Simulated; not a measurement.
## Geometry relaxation, with input and output: GaPH6

GaPH6, computed with RKS PBE0-D4/def2-SVP.

The input holds or restrains some coordinates. It belongs to a series of runs on one base structure; here: pulled along the bonds that form and break, towards end B. Figures and captions count atoms from 1; the log counts them from 0 in places.

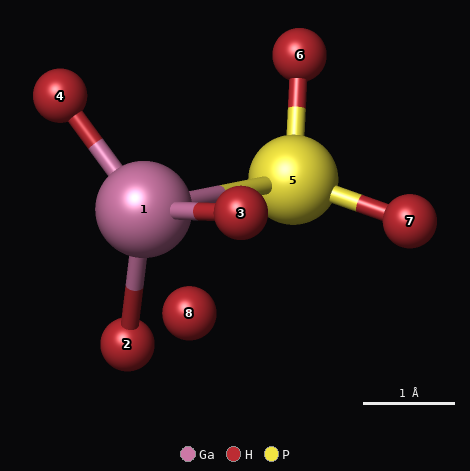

Figure 1. The starting structure (ball-and-stick view, seen at a tilt; atoms are numbered from 1 in the order of the input). Sticks mark near contacts.

The input
```yaml
crystal:
  periodic: [false, false, false]
  atoms:
    - { symbol: Ga, position_ang: [0.0, 0.0, 0.0] }
    - { symbol: H, position_ang: [0.0, 0.0, 1.92] }
    - { symbol: H, position_ang: [1.3596, 0.0, -0.785] }
    - { symbol: H, position_ang: [-1.3596, 0.0, -0.785] }
    - { symbol: P, position_ang: [0.1083, -2.4555, 0.8167] }
    - { symbol: H, position_ang: [-0.6601, -3.2775, -0.0496] }
    - { symbol: H, position_ang: [1.4579, -2.897, 0.8134] }
    - { symbol: H, position_ang: [0.0432, -0.9792, 1.9729] }
basis:
  gaussian: { orbitals: def2-SVP }
hamiltonian:
  xc: pbe0
  dispersion: d4
relax:
  f_tol: 0.15
  max_steps: 25
  restrain:
    - { distance: [0, 4], at: 2.29, k: 30.0 }
    - { distance: [7, 1], at: 0.66, k: 30.0 }
    - { distance: [0, 1], at: 2.77, k: 30.0 }
    - { distance: [7, 4], at: 2.62, k: 30.0 }
```

Launched with:
```bash
dft run input.yaml --threads 1 --pin off --max-ram 2048MiB --backend cpu --events-out ev --progress --plain --runs-dir out
```

What the program printed
```
The last accepted step is kept in [file] (removed where the run ends without a failure and the disk answers)
Engine: dft, x86_64-unknown-linux-gnu
Functional definition: PBE0
  parameter a = 0.25
  parameter kappa = 0.804
  parameter beta = 0.06672455060314922
  exchange = (1 - a)*pbe_x(kappa = kappa, mu = beta*pi^2/3) + a*exact_x
  correlation = pbe_c(beta = beta)
847 factors; integrals over basis functions are off by at most 2.7e-4 eV
mean field evaluation 1: about -61740.1318 eV, gradient 2.2e1 eV
mean field evaluation 2: about -61739.6483 eV, gradient 2.8e1 eV
mean field evaluation 4: about -61741.1069 eV, gradient 6.3e-1 eV
mean field evaluation 8: about -61741.1087 eV, gradient 9.9e-3 eV
mean field -61741.10868921 eV, -2268.9438947020 hartree, gradient 7.0e-6 eV, S^2 0.000000; 0 other end points of the search recorded, 0 dependent functions left out
the calculation of the forces begins
reference -61741.10871709 eV, -2268.9438957266 hartree; 26, 26 occupied and 54, 54 virtual orbitals, 847 factors
relax step   1: F+E_penalty+E_count = -61741.24158787 eV  Δ(F+E_penalty+E_count) = +0.000e0 eV  max|allowed force component| = 2.458e0 eV/Å  E_restraint = 22.03524975 eV  max|allowed force component, restraints' pulls added| = 2.783e1 eV/Å  Δτ_max = 0.0000 Å  (25 SCF iters, accepted)
  distance Ga 0 - P 4 = 2.5900 Å
  distance H 7 - H 1 = 0.9816 Å
  distance Ga 0 - H 1 = 1.9200 Å
  distance H 7 - P 4 = 1.8763 Å
these checks for a lower state are left out or cut short: starts, cluster_reference, orbital_swaps, neighbouring_geometries, increment
847 factors; integrals over basis functions are off by at most 2.6e-4 eV
mean field evaluation 16: about -61740.7221 eV, gradient 1.2e1 eV
mean field -61741.47441997 eV, -2268.9573350595 hartree, gradient 8.1e-6 eV, S^2 0.000000; 0 other end points of the search recorded, 0 dependent functions left out
the calculation of the forces begins
reference -61741.47444786 eV, -2268.9573360844 hartree; 26, 26 occupied and 54, 54 virtual orbitals, 847 factors
relax step   2: F+E_penalty+E_count = -61741.59980620 eV  Δ(F+E_penalty+E_count) = -3.582e-1 eV  max|allowed force component| = 3.149e0 eV/Å  E_restraint = 8.13207590 eV  max|allowed force component, restraints' pulls added| = 1.528e1 eV/Å  Δτ_max = 0.1948 Å  (32 SCF iters, accepted)
  distance Ga 0 - P 4 = 2.5184 Å
  distance H 7 - H 1 = 0.7849 Å
  distance Ga 0 - H 1 = 2.2612 Å
  distance H 7 - P 4 = 2.1557 Å
these checks for a lower state are left out or cut short: starts, cluster_reference, orbital_swaps, neighbouring_geometries, increment
847 factors; integrals over basis functions are off by at most 2.5e-4 eV
mean field -61741.89641663 eV, -2268.9728431507 hartree, gradient 5.7e-5 eV, S^2 0.000000; 0 other end points of the search recorded, 0 dependent functions left out
the calculation of the forces begins
reference -61741.89644419 eV, -2268.9728441633 hartree; 26, 26 occupied and 54, 54 virtual orbitals, 847 factors
relax step   3: F+E_penalty+E_count = -61742.02050774 eV  Δ(F+E_penalty+E_count) = -4.207e-1 eV  max|allowed force component| = 3.541e0 eV/Å  E_restraint = 1.80626532 eV  max|allowed force component, restraints' pulls added| = 7.282e0 eV/Å  Δτ_max = 0.1948 Å  (28 SCF iters, accepted)
  distance Ga 0 - P 4 = 2.4065 Å
  distance H 7 - H 1 = 0.6956 Å
  distance Ga 0 - H 1 = 2.5419 Å
  distance H 7 - P 4 = 2.3886 Å
these checks for a lower state are left out or cut short: starts, cluster_reference, orbital_swaps, neighbouring_geometries, increment
847 factors; integrals over basis functions are off by at most 2.9e-4 eV
mean field evaluation 32: about -61742.4899 eV, gradient 1.8e-1 eV
mean field -61742.49025180 eV, -2268.9946661908 hartree, gradient 5.4e-6 eV, S^2 0.000000; 0 other end points of the search recorded, 0 dependent functions left out
the calculation of the forces begins
reference -61742.49027956 eV, -2268.9946672110 hartree; 26, 26 occupied and 54, 54 virtual orbitals, 847 factors
relax step   4: F+E_penalty+E_count = -61742.61286281 eV  Δ(F+E_penalty+E_count) = -5.924e-1 eV  max|allowed force component| = 3.408e0 eV/Å  E_restraint = 0.05963355 eV  max|allowed force component, restraints' pulls added| = 2.509e0 eV/Å  Δτ_max = 0.1993 Å  (26 SCF iters, accepted)
  distance Ga 0 - P 4 = 2.2935 Å
  distance H 7 - H 1 = 0.6917 Å
  distance Ga 0 - H 1 = 2.7615 Å
  distance H 7 - P 4 = 2.5663 Å
these checks for a lower state are left out or cut short: starts, cluster_reference, orbital_swaps, neighbouring_geometries, increment
847 factors; integrals over basis functions are off by at most 3.2e-4 eV
mean field -61742.99179522 eV, -2269.0130975712 hartree, gradient 2.1e-5 eV, S^2 0.000000; 0 other end points of the search recorded, 0 dependent functions left out
the calculation of the forces begins
reference -61742.99182255 eV, -2269.0130985756 hartree; 26, 26 occupied and 54, 54 virtual orbitals, 847 factors
relax step   5: F+E_penalty+E_count = -61743.11383149 eV  Δ(F+E_penalty+E_count) = -5.010e-1 eV  max|allowed force component| = 2.244e0 eV/Å  E_restraint = 0.06602552 eV  max|allowed force component, restraints' pulls added| = 1.220e0 eV/Å  Δτ_max = 0.1946 Å  (26 SCF iters, accepted)
  distance Ga 0 - P 4 = 2.3029 Å
  distance H 7 - H 1 = 0.7118 Å
  distance Ga 0 - H 1 = 2.8046 Å
  distance H 7 - P 4 = 2.6387 Å
these checks for a lower state are left out or cut short: starts, cluster_reference, orbital_swaps, neighbouring_geometries, increment
847 factors; integrals over basis functions are off by at most 3.0e-4 eV
mean field -61743.05222448 eV, -2269.0153183055 hartree, gradient 5.7e-5 eV, S^2 0.000000; 0 other end points of the search recorded, 0 dependent functions left out
the calculation of the forces begins
reference -61743.05225176 eV, -2269.0153193081 hartree; 26, 26 occupied and 54, 54 virtual orbitals, 847 factors
relax step   6: F+E_penalty+E_count = -61743.17441274 eV  Δ(F+E_penalty+E_count) = -6.058e-2 eV  max|allowed force component| = 1.742e0 eV/Å  E_restraint = 0.06843397 eV  max|allowed force component, restraints' pulls added| = 4.112e-1 eV/Å  Δτ_max = 0.0727 Å  (23 SCF iters, accepted)
  distance Ga 0 - P 4 = 2.3031 Å
  distance H 7 - H 1 = 0.7223 Å
  distance Ga 0 - H 1 = 2.7847 Å
  distance H 7 - P 4 = 2.6372 Å
these checks for a lower state are left out or cut short: starts, cluster_reference, orbital_swaps, neighbouring_geometries, increment
847 factors; integrals over basis functions are off by at most 3.0e-4 eV
mean field -61743.06795497 eV, -2269.0158963904 hartree, gradient 1.6e-5 eV, S^2 0.000000; 0 other end points of the search recorded, 0 dependent functions left out
the calculation of the forces begins
reference -61743.06798217 eV, -2269.0158973901 hartree; 26, 26 occupied and 54, 54 virtual orbitals, 847 factors
relax step   7: F+E_penalty+E_count = -61743.19109709 eV  Δ(F+E_penalty+E_count) = -1.668e-2 eV  max|allowed force component| = 1.823e0 eV/Å  E_restraint = 0.05746262 eV  max|allowed force component, restraints' pulls added| = 1.486e-1 eV/Å  Δτ_max = 0.1578 Å  (26 SCF iters, accepted)
  distance Ga 0 - P 4 = 2.2985 Å
  distance H 7 - H 1 = 0.7208 Å
  distance Ga 0 - H 1 = 2.7701 Å
  distance H 7 - P 4 = 2.6275 Å
847 factors; integrals over basis functions are off by at most 3.0e-4 eV
mean field evaluation 64: about -61743.0679 eV, gradient 8.8e-2 eV
```

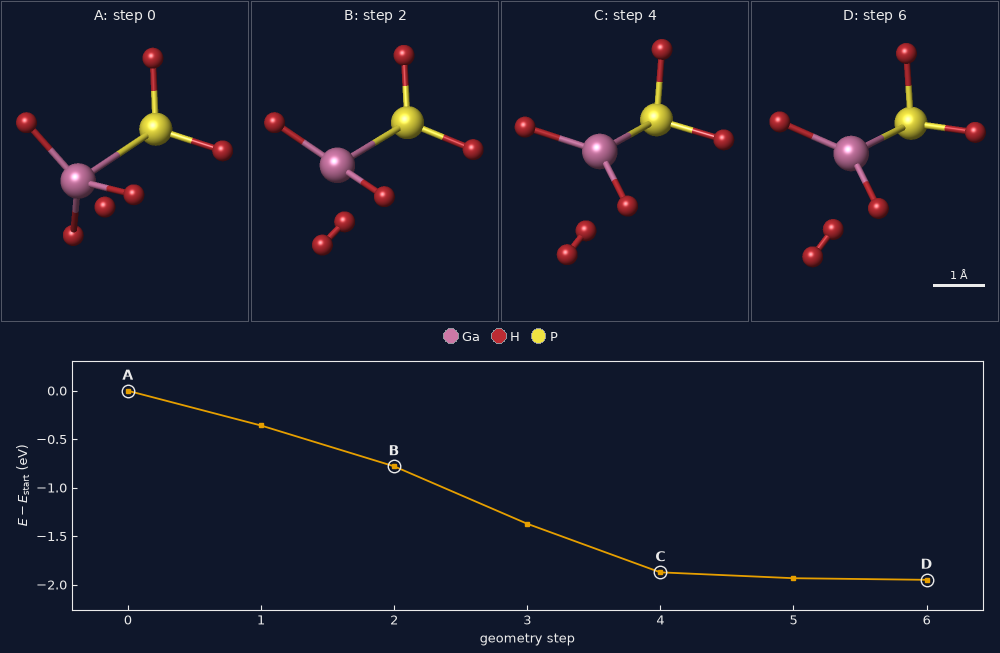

Figure 2. Frames of the restrained relaxation (ball-and-stick view, seen at a tilt) above the curves, on which the letters mark them (the first geometry is step 0 here and step 1 in the log).

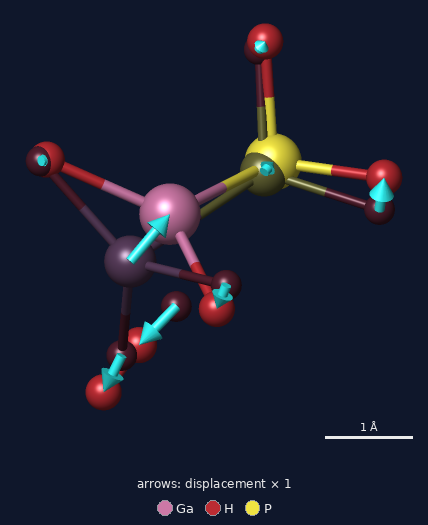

Figure 3. Start (faint) and end (solid) with the displacements as teal arrows, at true length (ball-and-stick view, seen at a tilt). The two geometries are laid on each other by the best rigid fit. After 6 geometry steps the energy has fallen by 1.950 eV. Largest force component: 2.5 eV/Å at the start, 1.8 eV/Å at the end. The atom that moves furthest after the best rigid fit is Ga1 (0.72 Å). By element the largest moves are Ga 0.72 Å, H 0.63 Å, P 0.19 Å. Among the contacts that change: Ga1–H2 1.920 → 2.770 Å, Ga1–P5 2.590 → 2.298 Å, H2–H8 0.982 → 0.721 Å, P5–H6 1.420 → 1.427 Å. New bonds form: H2–H8 (0.98 → 0.72 Å). Among the angles that change: H3–Ga1–P5 97.0° → 120.8°, H4–Ga1–P5 101.2° → 117.7°, Ga1–P5–H6 109.5° → 93.3°. (Atoms are counted from 1 in the order of the input.)

```
mean field -61743.06795497 eV, -2269.0158963904 hartree, gradient 1.6e-5 eV, S^2 0.000000; 1 other end points of the search recorded, 0 dependent functions left out
the calculation of the forces begins
reference -61743.06798217 eV, -2269.0158973901 hartree; 26, 26 occupied and 54, 54 virtual orbitals, 847 factors
Total energy: -61743.19112429 eV, -2269.0204227797 hartree
Atom 0 at     0.061987    -0.634820    -0.295809 Å, force    -0.039224     0.268971     0.023360 eV/Å
Atom 1 at     0.020948     0.307397     2.308803 Å, force     0.094343     1.823491     0.318769 eV/Å
Atom 2 at     1.379340     0.187023    -0.496810 Å, force     0.056822     0.015200    -0.025101 eV/Å
Atom 3 at    -1.333932    -0.059724    -0.727789 Å, force    -0.005057    -0.012329    -0.020753 eV/Å
Atom 4 at     0.089768    -2.648766     0.811526 Å, force    -0.067686    -0.338263    -0.034965 eV/Å
Atom 5 at    -0.629662    -3.319469    -0.221752 Å, force     0.004434    -0.097874     0.000097 eV/Å
Atom 6 at     1.381082    -3.043903     0.364200 Å, force     0.072416    -0.072847    -0.056178 eV/Å
Atom 7 at    -0.020231    -0.396937     2.161029 Å, force    -0.116048    -1.586349    -0.205230 eV/Å
Dipole moment:     0.052906     0.007367    -0.119987 e Å
```

Trajectory as extended XYZ (Å, eV, eV/Å), 7 frames, from step=1 to step=7
```
8
Properties=species:S:1:pos:R:3:forces:R:3 step=1 energy=-61741.24159
Ga    0.0000    0.0000    0.0000    0.4248  -2.4585  -0.4089
H     0.0000    0.0000    1.9200    0.1473  -0.0979  -0.0320
H     1.3596    0.0000   -0.7850    0.2047   0.8440   0.4449
H    -1.3596    0.0000   -0.7850   -0.2416   0.5593   0.6204
P     0.1083   -2.4555    0.8167   -0.1836   0.9595   0.4034
H    -0.6601   -3.2775   -0.0496    0.3030  -0.2601   0.1116
H     1.4579   -2.8970    0.8134   -0.1556  -0.2015  -0.4570
H     0.0432   -0.9792    1.9729   -0.4991   0.6552  -0.6824
8
Properties=species:S:1:pos:R:3:forces:R:3 step=2 energy=-61741.59981
Ga    0.0073   -0.1120   -0.1488    0.2099  -3.1493  -0.2152
H     0.0030   -0.0266    2.1108    0.0891   0.9779   0.2260
H     1.3740    0.0096   -0.7889    0.8569   1.0612   0.1331
H    -1.3725    0.0058   -0.7856   -0.6975   0.7195   0.3225
P     0.1151   -2.4784    0.7060   -0.2901   1.8429   1.5205
H    -0.6668   -3.2951   -0.0635   -0.0365  -1.0496  -1.0667
H     1.4596   -2.9025    0.8050    0.0430  -0.3609  -0.7688
H     0.0295   -0.8100    2.0685   -0.1749  -0.0416  -0.1514
8
Properties=species:S:1:pos:R:3:forces:R:3 step=3 energy=-61742.02051
Ga    0.0130   -0.2596   -0.2757    0.0823  -2.6729  -0.2464
H     0.0025    0.0040    2.2525   -0.0257   3.5412   0.5780
H     1.3969    0.0332   -0.7888    0.8529   0.9888   0.0761
H    -1.3902    0.0220   -0.7819   -0.6244   0.6021   0.1505
P     0.1128   -2.4904    0.6216    0.2063   2.1384   1.7647
H    -0.6680   -3.3207   -0.0958   -0.3919  -1.3984  -1.3103
H     1.4583   -2.9097    0.7851   -0.1212  -0.3475  -0.7617
H     0.0240   -0.6881    2.1866    0.0216  -2.8516  -0.2508
8
Properties=species:S:1:pos:R:3:forces:R:3 step=4 energy=-61742.61286
Ga    0.0194   -0.4350   -0.3702    0.2120  -0.8326  -0.6170
H     0.0049    0.0946    2.3400   -0.0202   3.4082   0.3734
H     1.4363    0.0959   -0.7722   -0.1026   0.4507   0.2312
H    -1.4153    0.0530   -0.7687    0.1194   0.1787   0.1577
P     0.0962   -2.5146    0.5940    0.0955   1.1392   1.6543
H    -0.6586   -3.3754   -0.1484   -0.1697  -1.0339  -0.9517
H     1.4470   -2.9323    0.7329   -0.1600  -0.3027  -0.6887
H     0.0194   -0.5955    2.2960    0.0256  -3.0076  -0.1592
8
Properties=species:S:1:pos:R:3:forces:R:3 step=5 energy=-61743.11383
Ga    0.0498   -0.6006   -0.4004    0.1820   0.3621   0.0377
H     0.0592    0.2319    2.2778    0.2421   2.2435   0.0196
H     1.3863    0.2335   -0.6439   -0.2400  -0.2410   0.0561
H    -1.3477    0.0590   -0.6854   -0.0118  -0.0464  -0.1072
P     0.0073   -2.6058    0.7312    0.4219  -0.3117   0.2359
H    -0.5838   -3.4547   -0.2448    0.1373  -0.0169  -0.1590
H     1.3935   -2.9965    0.5802   -0.4999   0.0051  -0.1599
H    -0.0153   -0.4760    2.2888   -0.2316  -1.9948   0.0767
8
Properties=species:S:1:pos:R:3:forces:R:3 step=6 energy=-61743.17441
Ga    0.0359   -0.5927   -0.3412    0.0622   0.2417  -0.1980
H     0.1077    0.2607    2.3085    0.3360   1.7421   0.1005
H     1.3773    0.2055   -0.6101   -0.1584  -0.1076   0.0976
H    -1.3617    0.0173   -0.7433    0.0718  -0.0311   0.0192
P     0.0060   -2.6111    0.7677    0.3358  -0.6278  -0.0612
H    -0.5480   -3.4287   -0.2696   -0.0060   0.1556   0.0257
H     1.3694   -3.0142    0.5187   -0.3091   0.1353   0.0318
H    -0.0373   -0.4459    2.2727   -0.3323  -1.5082  -0.0156
8
Properties=species:S:1:pos:R:3:forces:R:3 step=7 energy=-61743.19110
Ga    0.0620   -0.6348   -0.2958   -0.0392   0.2690   0.0234
H     0.0209    0.3074    2.3088    0.0943   1.8235   0.3188
H     1.3793    0.1870   -0.4968    0.0568   0.0152  -0.0251
H    -1.3339   -0.0597   -0.7278   -0.0051  -0.0123  -0.0208
P     0.0898   -2.6488    0.8115   -0.0677  -0.3383  -0.0350
H    -0.6297   -3.3195   -0.2218    0.0044  -0.0979   0.0001
H     1.3811   -3.0439    0.3642    0.0724  -0.0728  -0.0562
H    -0.0202   -0.3969    2.1610   -0.1160  -1.5863  -0.2052
```

Results in brief

| quantity | value |
| --- | --- |
| outcome | converged under the restraints of the input |
| total energy | −61743.1911 eV |
| mean-field energy | −61743.0680 eV |
| largest force (length of the vector) at the end, held atoms and coordinates included | 1.854 eV/Å |
| hardware | 1 thread of AMD EPYC (Zen 5), 32 GiB of memory available, shared host |
| wall time | 10 s |
| peak memory | 0.18 GiB |
